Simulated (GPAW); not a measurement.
**Screening of a field by 1T-SnBr2 monolayer**

How does 1T-SnBr2 monolayer screen a perpendicular field?

Main program and level: GPAW 26.7.0; GPAW, PAW setups; layer in a repeated cell with vacuum, relaxation of atoms and in-plane cell, in the first sound run; inputs show where later runs differ.

## Step 1: The starting structure

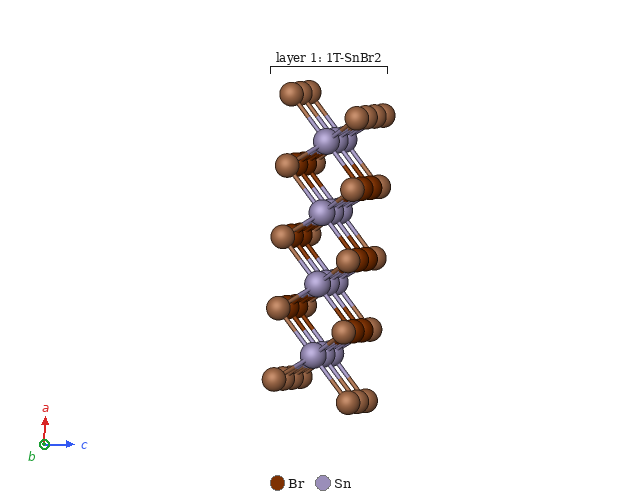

Start, viewed from the side, with the c axis across the page; bromine brown, tin purple. 3×2×1 cells are drawn. Some periodic images of atoms are drawn too.

The cell holds 3 atoms: 2 Br and 1 Sn. Cell: a = 3.534 Å, b = 3.534 Å, c = 21.027 Å, α = 90.0°, β = 90.0°, γ = 120.0°. Vacuum lies along c.

## Step 2: Relaxation

The atoms are relaxed first, since the surface dipole, and with it the work function, follows the positions of the outer layers.

The input, run.py:

```python
import json
import numpy as np
from ase import Atoms
from ase.filters import FrechetCellFilter
from ase.optimize import BFGS
from gpaw import GPAW, PW

slab = Atoms(
    ['Br', 'Sn', 'Br'],
    positions=[
        [1.76718, 1.02028, 9.00000],
        [0.00000, 0.00000, 10.51336],
        [-0.00000, 2.04056, 12.02672]],
    cell=[[3.53435, 0.0, 0.0], [-1.76718, 3.06084, 0.0], [0.0, 0.0, 21.0267]],
    pbc=[True, True, True])

slab.calc = GPAW(mode=PW(600), xc='PBE', kpts={'size': (9, 9, 1), 'gamma': True},
                 occupations={'name': 'fermi-dirac', 'width': 0.05}, nbands='200%',
                 convergence={'density': 1e-05}, maxiter=200,
                 symmetry={'tolerance': 1e-3}, txt='slab.txt')
result = {}
# The in-plane cell is free; stress needs a cell that repeats along all three vectors
path = []
opt = BFGS(FrechetCellFilter(slab, mask=[1, 1, 0, 0, 0, 1]), maxstep=0.2)
opt.attach(lambda: path.append((slab.get_potential_energy(), slab.positions.tolist(), slab.get_forces().tolist())))
result['relaxed'] = bool(opt.run(fmax=0.02, steps=45))
result['path'] = path
result['cell'] = slab.cell.tolist()
print('in-plane lattice', slab.cell.cellpar().round(4)[[0, 1, 5]])
energy = slab.get_potential_energy()
fermi = slab.calc.get_fermi_level()
v = slab.calc.get_electrostatic_potential().mean((0, 1)) - fermi
n = slab.calc.get_pseudo_density().mean((0, 1))
L = slab.cell[2, 2]
z = np.arange(len(v)) * L / len(v)
low, high = slab.positions[:, 2].min(), slab.positions[:, 2].max()
below, above = np.interp([low - 6.8, high + 6.8], z, v)
slopes = [np.interp(x, z, np.gradient(v, z)) for x in (low - 6.8, high + 6.8)]
eps = np.array([[slab.calc.get_eigenvalues(k, s) for k in range(len(slab.calc.get_ibz_k_points()))]
                for s in range(slab.calc.get_number_of_spins())]) - fermi
top, bottom = eps[eps < 0].max(), eps[eps > 0].min()
dipole = slab.get_dipole_moment()[2]
print(f'energy {energy:.4f} eV, Fermi level {fermi:.4f} eV, dipole {dipole:.5f} e A')
print(f'potential 6.8 A off the faces, from the Fermi level: lower {below:.4f} eV, upper {above:.4f} eV')
print(f'slope of the potential there: lower {slopes[0]:.5f}, upper {slopes[1]:.5f} eV/A')
print(f'nearest levels on the mesh: {top:.4f} and {bottom:.4f} eV')
print('magnetic moment', round(slab.get_magnetic_moment(), 3))
result.update(energy=energy, fermi=fermi, dipole=dipole, below=below, above=above, slopes=slopes, edges=[top, bottom],
              z=z.tolist(), v=v.tolist(), n=n.tolist(), positions=slab.positions.tolist(),
              forces=slab.get_forces(apply_constraint=False).tolist(), moments=slab.get_magnetic_moments().tolist())
json.dump(result, open('result.json', 'w'))
```

Run with:

```console
OMP_NUM_THREADS=1 OPENBLAS_NUM_THREADS=1 python run.py
```

The log of the run:

```text
Step          Energy          fmax
BFGS:    0       -5.359636        6.676339
BFGS:    1       -7.188063        4.621848
BFGS:    2       -9.138844        1.689128
BFGS:    3       -9.464351        0.738268
BFGS:    4       -9.522940        0.323051
BFGS:    5       -9.530815        0.297212
BFGS:    6       -9.538342        0.347113
BFGS:    7       -9.555874        0.389948
BFGS:    8       -9.581423        0.364377
BFGS:    9       -9.609214        0.238209
BFGS:   10       -9.623984        0.089739
BFGS:   11       -9.625696        0.012084
in-plane lattice [  4.3948   4.3948 120.    ]
energy -9.6257 eV, Fermi level -3.0340 eV, dipole 0.00015 e A
potential 6.8 A off the faces, from the Fermi level: lower 5.4345 eV, upper 5.4341 eV
slope of the potential there: lower 0.00013, upper 0.00011 eV/A
nearest levels on the mesh: -1.0711 and 1.0831 eV
magnetic moment 0.0
```

It took 6 min on 1 thread of AMD EPYC 9B14 (Zen 4), shared host; peak memory 0.56 GiB.

This step gave:

```yaml
dipole_along_the_normal: 1.53e-4 e·Å
levels_nearest_the_fermi_level_on_the_mesh: -1.071, 1.083 eV from the Fermi level
```

Table of electrostatic potential energy of an electron (without an applied field's), less the Fermi level, planar mean by z:

| z (Å) | electrostatic potential energy of an electron (without an applied field's), less the Fermi level, planar mean (eV) |
| --- | --- |
| 0 | 5.43 |
| 2 | 5.43 |
| 4 | 5.43 |
| 6 | 5.43 |
| 8 | 3.14 |
| 10 | -4.51 |
| 12 | -7.31 |
| 14 | 5.33 |
| 16 | 5.43 |
| 18 | 5.43 |
| 20 | 5.43 |

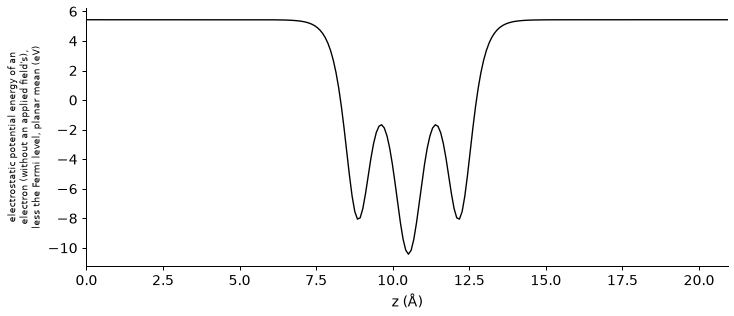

Electrostatic potential energy of an electron (without an applied field's), less the Fermi level, planar mean, plotted against z.

Table of pseudo valence density, planar mean by z:

| z (Å) | pseudo valence density, planar mean (e/Å³) |
| --- | --- |
| 5 | 1.1e-5 |
| 6 | 2.4e-4 |
| 7 | 0.00539 |
| 8 | 0.117 |
| 9 | 0.250 |
| 10 | 0.335 |
| 11 | 0.362 |
| 12 | 0.254 |
| 13 | 0.124 |
| 14 | 0.00593 |
| 15 | 2.6e-4 |
| 16 | 1.1e-5 |

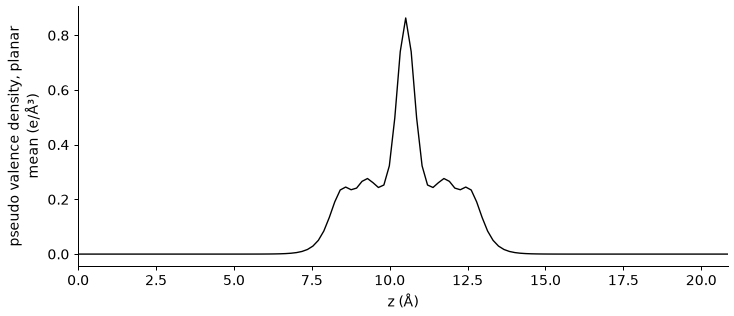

Pseudo valence density, planar mean, plotted against z.

The relaxation lowered the energy of the cell by 4.27 eV (energies extrapolated to zero smearing; the optimiser's log prints free energies). The largest force left on a free atom is 0.0014 eV/Å.

## Step 3: The slab's potential

The work function is the vacuum plateau of the electrostatic potential less the Fermi level; a dipole layer lets the two faces have plateaus of their own.

This step: GPAW, PAW setups; slab in vacuum (GPAW 26.7.0).

The cell differs from the one that the last finished run ended in (c 21.027 → 21.315 Å).

Edit run.py of step 2 so:

```diff
@@ -3,4 +3,2 @@
 from ase import Atoms
-from ase.filters import FrechetCellFilter
-from ase.optimize import BFGS
 from gpaw import GPAW, PW
@@ -10,21 +8,14 @@
     positions=[
-        [1.76718, 1.02028, 9.00000],
-        [0.00000, 0.00000, 10.51336],
-        [-0.00000, 2.04056, 12.02672]],
-    cell=[[3.53435, 0.0, 0.0], [-1.76718, 3.06084, 0.0], [0.0, 0.0, 21.0267]],
-    pbc=[True, True, True])
+        [2.19742, 1.26868, 9.00000],
+        [-0.00000, 0.00000, 10.65738],
+        [0.00000, 2.53736, 12.31475]],
+    cell=[[4.39483, 0.0, 0.0], [-2.19742, 3.80604, 0.0], [0.0, 0.0, 21.3148]],
+    pbc=[True, True, False])
 
-slab.calc = GPAW(mode=PW(600), xc='PBE', kpts={'size': (9, 9, 1), 'gamma': True},
+slab.calc = GPAW(mode=PW(400), xc='PBE', kpts={'size': (9, 9, 1), 'gamma': True},
                  occupations={'name': 'fermi-dirac', 'width': 0.05}, nbands='200%',
                  convergence={'density': 1e-05}, maxiter=200,
+                 poissonsolver={'dipolelayer': 'xy'},
                  symmetry={'tolerance': 1e-3}, txt='slab.txt')
 result = {}
-# The in-plane cell is free; stress needs a cell that repeats along all three vectors
-path = []
-opt = BFGS(FrechetCellFilter(slab, mask=[1, 1, 0, 0, 0, 1]), maxstep=0.2)
-opt.attach(lambda: path.append((slab.get_potential_energy(), slab.positions.tolist(), slab.get_forces().tolist())))
-result['relaxed'] = bool(opt.run(fmax=0.02, steps=45))
-result['path'] = path
-result['cell'] = slab.cell.tolist()
-print('in-plane lattice', slab.cell.cellpar().round(4)[[0, 1, 5]])
 energy = slab.get_potential_energy()
```

The log of the run:

```text
energy -9.5007 eV, Fermi level -2.9742 eV, dipole -0.00065 e A
potential 6.8 A off the faces, from the Fermi level: lower 5.3395 eV, upper 5.3453 eV
slope of the potential there: lower -0.00003, upper 0.00003 eV/A
nearest levels on the mesh: -1.1654 and 0.9911 eV
magnetic moment 0.0
```

Elapsed: 22 s, on 1 thread; peak memory 0.25 GiB.

This step gave:

| Property | Result |
| --- | --- |
| dipole along the normal | -6.47e-4 e·Å |
| levels nearest the Fermi level on the mesh | -1.165, 0.9911 eV from the Fermi level |
| upper work function | 5.345 eV |
| lower work function | 5.340 eV |
| upper ionisation energy | 6.511 eV |

Electrostatic potential energy of an electron (without an applied field's), less the Fermi level, planar mean against z:

| z (Å) | electrostatic potential energy of an electron (without an applied field's), less the Fermi level, planar mean (eV) |
| --- | --- |
| 0 | 5.34 |
| 2 | 5.34 |
| 4 | 5.34 |
| 6 | 5.34 |
| 8 | 3.88 |
| 10 | -2.92 |
| 12 | -5.61 |
| 14 | 5.18 |
| 16 | 5.34 |
| 18 | 5.35 |
| 20 | 5.35 |

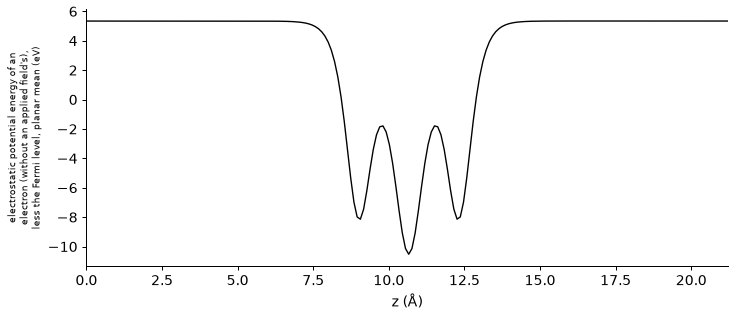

Electrostatic potential energy of an electron (without an applied field's), less the Fermi level, planar mean, plotted against z.

The pseudo valence density, planar mean by z:

| z (Å) | pseudo valence density, planar mean (e/Å³) |
| --- | --- |
| 4 | 0 |
| 6 | 1.5e-4 |
| 8 | 0.0806 |
| 10 | 0.266 |
| 12 | 0.269 |
| 14 | 0.00973 |
| 16 | 1.8e-5 |

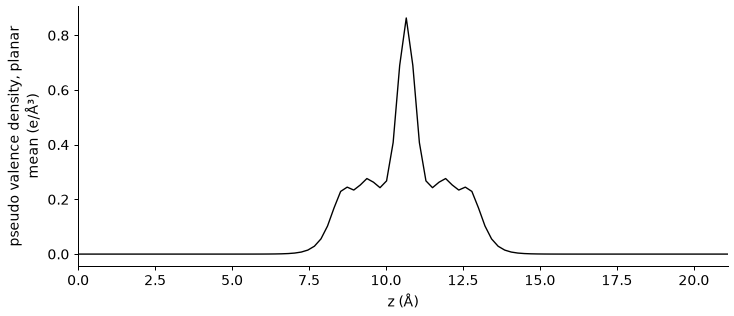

Pseudo valence density, planar mean against z.

The layer is gapped, so the Fermi level lies somewhere inside the gap, set by smearing and numerics, and these work functions are no property of the material; the band edges below the vacuum level are. The potential is flat to 2.8e-5 eV/Å where it is read, so the vacuum is wide enough.

## Step 4: In a field

A uniform field along the normal polarises the slab; the atoms stay fixed, so this is the electronic response alone.

Edit run.py of step 3 so:

```diff
@@ -4,2 +4,3 @@
 from gpaw import GPAW, PW
+from gpaw.external import ConstantElectricField
 
@@ -18,2 +19,3 @@
                  poissonsolver={'dipolelayer': 'xy'},
+                 external=ConstantElectricField(-0.2, [0, 0, 1]),
                  symmetry={'tolerance': 1e-3}, txt='slab.txt')
```

The log of the run:

```text
energy -9.5095 eV, Fermi level -2.9691 eV, dipole -0.08779 e A
potential 6.8 A off the faces, from the Fermi level: lower 4.8632 eV, upper 5.8129 eV
slope of the potential there: lower -0.00003, upper 0.00004 eV/A
nearest levels on the mesh: -1.1720 and 0.9842 eV
magnetic moment 0.0
```

It took 64 s on 1 thread; peak memory 0.38 GiB.

Numbers from this step:

- dipole along the normal: -0.08779 e·Å
- levels nearest the Fermi level on the mesh: -1.172, 0.9842 eV from the Fermi level
- potential below the slab, the applied field's own ramp left out: 4.863 eV from the Fermi level
- potential above the slab, the applied field's own ramp left out: 5.813 eV from the Fermi level

The electrostatic potential energy of an electron (without an applied field's), less the Fermi level, planar mean by z:

| z (Å) | electrostatic potential energy of an electron (without an applied field's), less the Fermi level, planar mean (eV) |
| --- | --- |
| 0 | 5.34 |
| 2 | 4.86 |
| 4 | 4.86 |
| 6 | 4.86 |
| 8 | 3.45 |
| 10 | -3.04 |
| 12 | -5.37 |
| 14 | 5.63 |
| 16 | 5.81 |
| 18 | 5.81 |
| 20 | 5.81 |

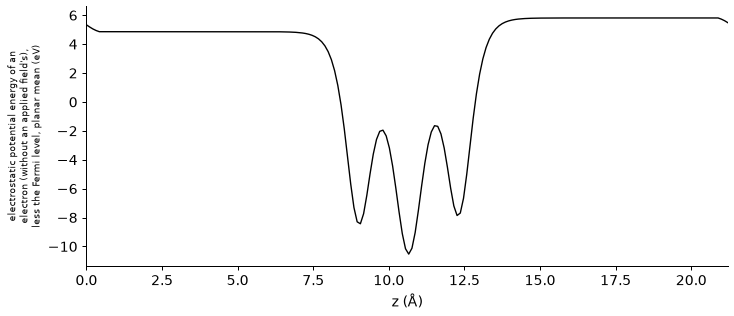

Electrostatic potential energy of an electron (without an applied field's), less the Fermi level, planar mean against z.

Force by atom:

| atom | x (eV/Å) | y (eV/Å) | z (eV/Å) | size |
| --- | --- | --- | --- | --- |
| Br1 | 0.0000 | 0.0000 | 0.0432 | 0.0432 |
| Sn2 | 0.0000 | 0.0000 | -0.0887 | 0.0887 |
| Br3 | 0.0000 | 0.0000 | 0.0451 | 0.0451 |

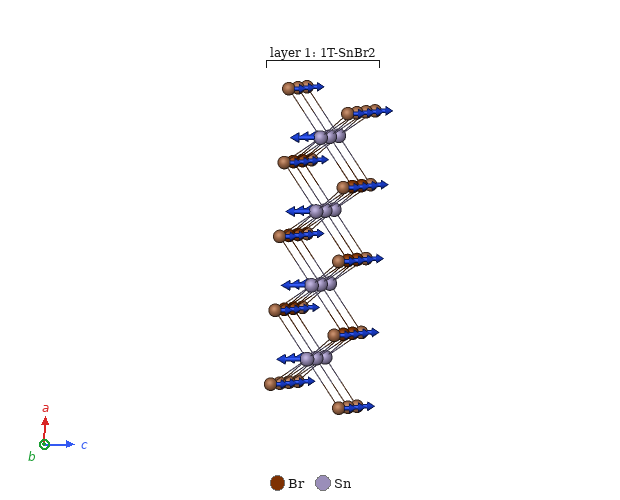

Force as arrows, the longest 0.0887 eV/Å. 3×2×1 cells are drawn. Some periodic images of atoms are drawn too.

The dipole is now -0.0878 e Å, against -6.5e-4 in the run without a field.

## Step 5: In a field

Edit run.py of step 4 so:

```diff
@@ -19,3 +19,3 @@
                  poissonsolver={'dipolelayer': 'xy'},
-                 external=ConstantElectricField(-0.2, [0, 0, 1]),
+                 external=ConstantElectricField(-0.1, [0, 0, 1]),
                  symmetry={'tolerance': 1e-3}, txt='slab.txt')
```

The log of the run:

```text
energy -9.5029 eV, Fermi level -2.9719 eV, dipole -0.04389 e A
potential 6.8 A off the faces, from the Fermi level: lower 5.1030 eV, upper 5.5778 eV
slope of the potential there: lower -0.00004, upper 0.00004 eV/A
nearest levels on the mesh: -1.1681 and 0.9883 eV
magnetic moment 0.0
```

Elapsed: 64 s, on 1 thread; peak memory 0.38 GiB.

Numbers from this step:

| Item | Value |
| --- | --- |
| dipole along the normal | -0.04389 e·Å |
| levels nearest the Fermi level on the mesh | -1.168, 0.9883 eV from the Fermi level |
| potential below the slab, the applied field's own ramp left out | 5.103 eV from the Fermi level |
| potential above the slab, the applied field's own ramp left out | 5.578 eV from the Fermi level |

The electrostatic potential energy of an electron (without an applied field's), less the Fermi level, planar mean by z:

| z (Å) | electrostatic potential energy of an electron (without an applied field's), less the Fermi level, planar mean (eV) |
| --- | --- |
| 0 | 5.34 |
| 1 | 5.10 |
| 2 | 5.10 |
| 3 | 5.10 |
| 4 | 5.10 |
| 5 | 5.10 |
| 6 | 5.10 |
| 7 | 5.04 |
| 8 | 3.66 |
| 9 | -8.20 |
| 10 | -2.98 |
| 11 | -7.16 |
| 12 | -5.49 |
| 13 | 1.71 |
| 14 | 5.40 |
| 15 | 5.57 |
| 16 | 5.58 |
| 17 | 5.58 |
| 18 | 5.58 |
| 19 | 5.58 |
| 20 | 5.58 |
| 21 | 5.53 |

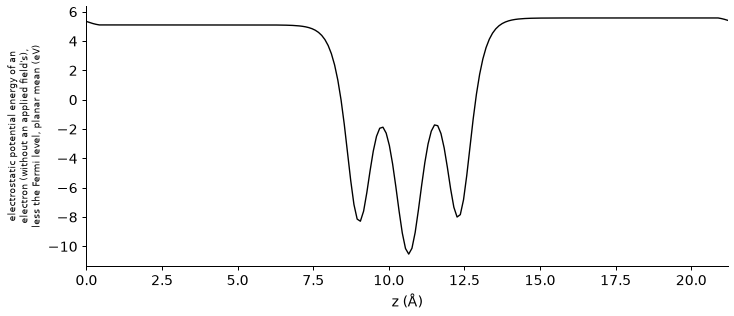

Electrostatic potential energy of an electron (without an applied field's), less the Fermi level, planar mean against z.

The dipole is now -0.0439 e Å, against -6.5e-4 in the run without a field.

## Step 6: Field on

Edit run.py of step 5 so:

```diff
@@ -19,3 +19,3 @@
                  poissonsolver={'dipolelayer': 'xy'},
-                 external=ConstantElectricField(-0.1, [0, 0, 1]),
+                 external=ConstantElectricField(-0.05, [0, 0, 1]),
                  symmetry={'tolerance': 1e-3}, txt='slab.txt')
```

The log of the run:

```text
energy -9.5013 eV, Fermi level -2.9726 eV, dipole -0.02194 e A
potential 6.8 A off the faces, from the Fermi level: lower 5.2223 eV, upper 5.4597 eV
slope of the potential there: lower -0.00004, upper 0.00004 eV/A
nearest levels on the mesh: -1.1671 and 0.9894 eV
magnetic moment 0.0
```

Elapsed: 65 s, on 1 thread; peak memory 0.38 GiB.

## Step 7: Field on

Edit run.py of step 6 so:

```diff
@@ -19,3 +19,3 @@
                  poissonsolver={'dipolelayer': 'xy'},
-                 external=ConstantElectricField(-0.05, [0, 0, 1]),
+                 external=ConstantElectricField(0.05, [0, 0, 1]),
                  symmetry={'tolerance': 1e-3}, txt='slab.txt')
```

The log of the run:

```text
energy -9.5013 eV, Fermi level -2.9726 eV, dipole 0.02195 e A
potential 6.8 A off the faces, from the Fermi level: lower 5.4597 eV, upper 5.2222 eV
slope of the potential there: lower -0.00004, upper 0.00004 eV/A
nearest levels on the mesh: -1.1672 and 0.9894 eV
magnetic moment 0.0
```

Run time: 66 s. Hardware: 1 thread; peak memory 0.38 GiB.

The electrostatic potential energy of an electron (without an applied field's), less the Fermi level, planar mean by z:

| z (Å) | electrostatic potential energy of an electron (without an applied field's), less the Fermi level, planar mean (eV) |
| --- | --- |
| 0 | 5.34 |
| 2 | 5.46 |
| 4 | 5.46 |
| 6 | 5.46 |
| 8 | 3.99 |
| 10 | -2.89 |
| 12 | -5.67 |
| 14 | 5.06 |
| 16 | 5.22 |
| 18 | 5.22 |
| 20 | 5.22 |

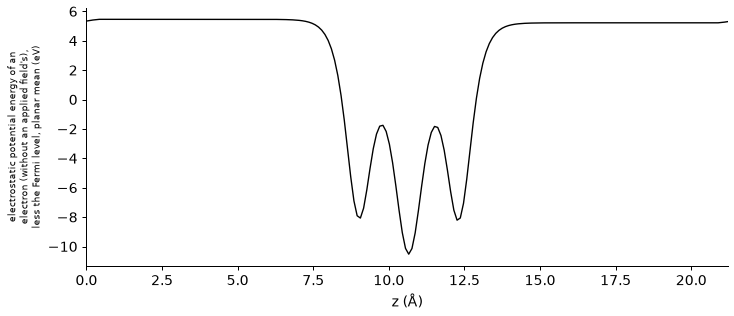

Electrostatic potential energy of an electron (without an applied field's), less the Fermi level, planar mean, plotted against z.

## Step 8: In a field

Edit run.py of step 7 so:

```diff
@@ -19,3 +19,3 @@
                  poissonsolver={'dipolelayer': 'xy'},
-                 external=ConstantElectricField(0.05, [0, 0, 1]),
+                 external=ConstantElectricField(0.1, [0, 0, 1]),
                  symmetry={'tolerance': 1e-3}, txt='slab.txt')
```

The log of the run:

```text
energy -9.5029 eV, Fermi level -2.9719 eV, dipole 0.04389 e A
potential 6.8 A off the faces, from the Fermi level: lower 5.5778 eV, upper 5.1029 eV
slope of the potential there: lower -0.00004, upper 0.00004 eV/A
nearest levels on the mesh: -1.1682 and 0.9883 eV
magnetic moment 0.0
```

Elapsed: 65 s, on 1 thread; peak memory 0.39 GiB.

The electrostatic potential energy of an electron (without an applied field's), less the Fermi level, planar mean by z:

| z (Å) | electrostatic potential energy of an electron (without an applied field's), less the Fermi level, planar mean (eV) |
| --- | --- |
| 0 | 5.34 |
| 2 | 5.58 |
| 4 | 5.58 |
| 6 | 5.57 |
| 8 | 4.09 |
| 10 | -2.86 |
| 12 | -5.73 |
| 14 | 4.94 |
| 16 | 5.10 |
| 18 | 5.10 |
| 20 | 5.10 |

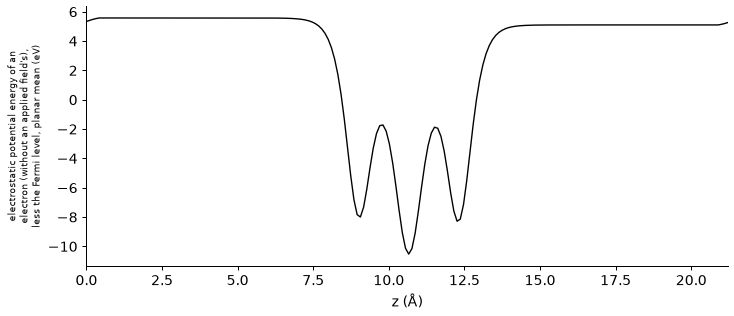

Electrostatic potential energy of an electron (without an applied field's), less the Fermi level, planar mean against z.

The dipole is now 0.0439 e Å, against -6.5e-4 in the run without a field.

## Step 9: In a field

Edit run.py of step 8 so:

```diff
@@ -19,3 +19,3 @@
                  poissonsolver={'dipolelayer': 'xy'},
-                 external=ConstantElectricField(0.1, [0, 0, 1]),
+                 external=ConstantElectricField(0.2, [0, 0, 1]),
                  symmetry={'tolerance': 1e-3}, txt='slab.txt')
```

The log of the run:

```text
energy -9.5095 eV, Fermi level -2.9690 eV, dipole 0.08779 e A
potential 6.8 A off the faces, from the Fermi level: lower 5.8127 eV, upper 4.8630 eV
slope of the potential there: lower -0.00004, upper 0.00003 eV/A
nearest levels on the mesh: -1.1721 and 0.9840 eV
magnetic moment 0.0
```

Run time: 67 s. Hardware: 1 thread; peak memory 0.39 GiB.

(Continued in part 2 of 2.)

[Logs are printed without paths, hosts, clocks, repeated set-up lines and the standing remarks that a program may print on its own settings, such as how far it seeks lower states.]

[Hosts, paths, dates, database ids (printed as entryN), source tags and the programs' standing remarks are cut or masked in the printed files.]
